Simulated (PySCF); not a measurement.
**Excited-state calculation, with input and output: C5H10SSi**

- system: C5H10SSi
- method: TDA HF/ANO-RCC-VDZP, vertical, gas phase, core orbitals frozen in the response (PySCF 2.14.0)

The geometry comes from this level: GFN2-xTB. It belongs to a series of runs on one base structure; here: HF/ANO-RCC-VDZP; 12 states, TDA.

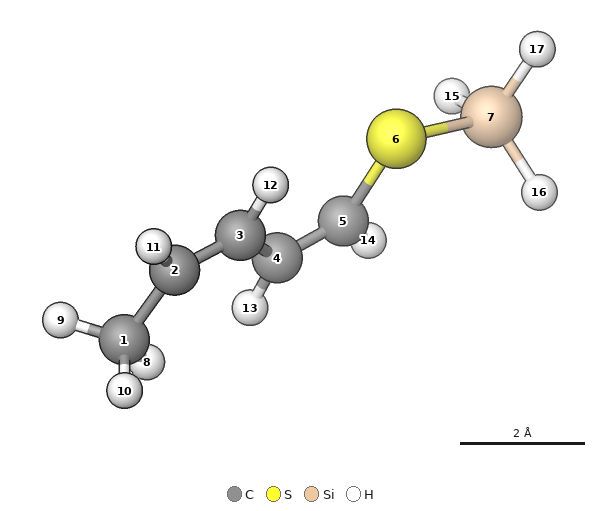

The input geometry (ball-and-stick view, seen at a tilt; atoms are numbered from 1 in the order of the input). Bond lengths as drawn: C–C 1.34 to 1.49 Å, C–H 1.08 to 1.09 Å, C–S 1.76 Å, H–Si 1.45 to 1.46 Å and S–Si 2.15 Å.

Input file:
```
{"job": {"kind": "uv", "xc": "HF", "basis": "ANO-RCC-VDZP", "nstates": 12, "ntriplets": 2, "tda": true}, "charge": 0, "multiplicity": 1}
C     -3.345706     0.241461    -0.431692
C     -2.153622     0.174152    -1.325225
C     -0.869212     0.128258    -0.962316
C     -0.356754     0.134353     0.381912
C      0.942227     0.087132     0.695272
S      2.243748     0.009257    -0.487146
Si     3.957675    -0.035129     0.807110
H     -3.075548     0.254106     0.619182
H     -3.993399    -0.616508    -0.614079
H     -3.923573     1.139089    -0.653426
H     -2.389448     0.161992    -2.381751
H     -0.109294     0.081385    -1.731322
H     -1.062328     0.179954     1.199970
H      1.270019     0.094269     1.723134
H      3.847437    -1.212977     1.661442
H      3.944017     1.180364     1.614492
H      5.066763    -0.098430    -0.125469
```

The first line tells a small driver script what to run in PySCF; the rest is the geometry in Å.

Launch command:
```bash
OMP_NUM_THREADS=1 python <driver script> task.json out
```

The program's output:
```
final grid: 133432 points
cycle   1  E = -881.1703129486  dE =  1.336e+00  |g| = 4.587e-01  |ddm| = 5.402e+00
cycle   2  E = -881.2536565586  dE = -8.334e-02  |g| = 1.678e-01  |ddm| = 7.005e-01
cycle   3  E = -881.2629433740  dE = -9.287e-03  |g| = 7.389e-02  |ddm| = 2.502e-01
cycle   4  E = -881.2649931556  dE = -2.050e-03  |g| = 1.742e-02  |ddm| = 1.092e-01
cycle   5  E = -881.2651124147  dE = -1.193e-04  |g| = 4.890e-03  |ddm| = 2.469e-02
cycle   6  E = -881.2651354801  dE = -2.307e-05  |g| = 1.983e-03  |ddm| = 1.526e-02
cycle   7  E = -881.2651383881  dE = -2.908e-06  |g| = 6.033e-04  |ddm| = 5.493e-03
cycle   8  E = -881.2651386966  dE = -3.084e-07  |g| = 2.303e-04  |ddm| = 1.961e-03
cycle   9  E = -881.2651387266  dE = -3.009e-08  |g| = 7.699e-05  |ddm| = 5.444e-04
cycle  10  E = -881.2651387312  dE = -4.514e-09  |g| = 3.574e-05  |ddm| = 2.207e-04
cycle  11  E = -881.2651387320  dE = -8.176e-10  |g| = 1.322e-05  |ddm| = 9.007e-05
converged SCF energy = -881.2651387320

Static polarisability (au): isotropic 107.147, principal 62.385 81.073 177.983

Singlet excitations
state   eV       nm        f      main configurations
  1   5.9228    209.3   1.34575   H->L+2 0.93
  2   6.0189    206.0   0.00059   H->L 0.38, H->L+4 0.34
  3   6.2904    197.1   0.00623   H->L 0.35, H->L+6 0.14, H->L+10 0.12
  4   6.5539    189.2   0.01549   H->L+3 0.41, H->L+1 0.38
  5   6.9829    177.6   0.01484   H->L+4 0.34, H->L+5 0.14, H->L+3 0.09
  6   7.3185    169.4   0.00009   H->L+1 0.32, H->L+3 0.31, H->L+5 0.10
  7   8.0343    154.3   0.15579   H-1->L+2 0.68, H->L+7 0.10
  8   8.1444    152.2   0.00000   H->L+5 0.40, H-1->L+4 0.12, H->L+6 0.10
  9   8.3434    148.6   0.00204   H->L+8 0.34, H->L+6 0.18, H-2->L+2 0.09
 10   8.4941    146.0   0.01650   H->L+7 0.38, H-1->L+2 0.19, H-2->L+4 0.08
 11   8.5119    145.7   0.00337   H-2->L+2 0.50, H-4->L+2 0.21, H->L+8 0.10
 12   8.7277    142.1   0.00168   H->L+10 0.35, H->L+8 0.17, H->L+6 0.14

Triplet excitations (Tamm-Dancoff, eV): 2.5430 4.4535
```

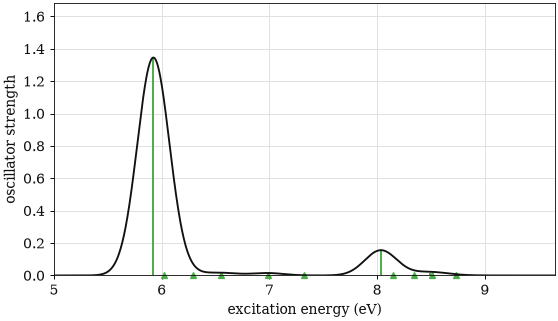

Computed excitations as sticks (degenerate states added up, dark ones marked on the axis), with a Gaussian envelope of 0.35 eV full width at half maximum, scaled to the tallest. Of the 12 states the lowest lies at 5.92 eV (f = 1.346); the strongest line is at 5.92 eV, or 209 nm (f = 1.346).

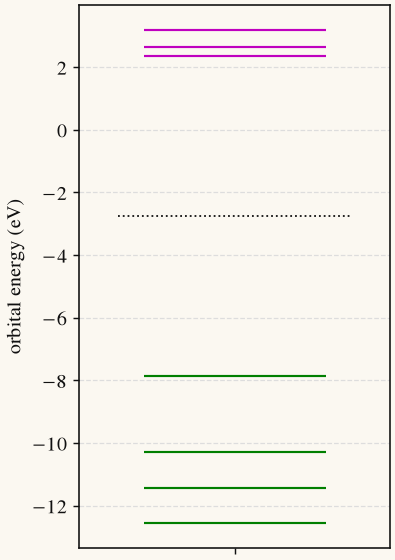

Orbital energies near the frontier; the dotted line parts filled from empty levels, and levels within 0.02 eV of each other stand side by side. Highest filled −7.87 eV, lowest empty 2.36 eV, 10.23 eV apart.

Key numbers:

| quantity | value |
| --- | --- |
| outcome | converged |
| total energy | −881.265139 hartree |
| HOMO | −7.87 eV |
| LUMO | 2.36 eV |
| dipole moment | 1.33 D |
| mean polarisability | 107.15 a.u. |
| lowest singlet excitation | 5.92 eV |
| hardware | 1 CPU thread, shared host |
| wall time | 10 s |
| peak memory | 0.71 GiB |

Settings chosen away from the usual ones: HF/ANO-RCC-VDZP; 12 states, TDA.

Hardware: one thread of Arm Neoverse V1. The machine was shared with other jobs.
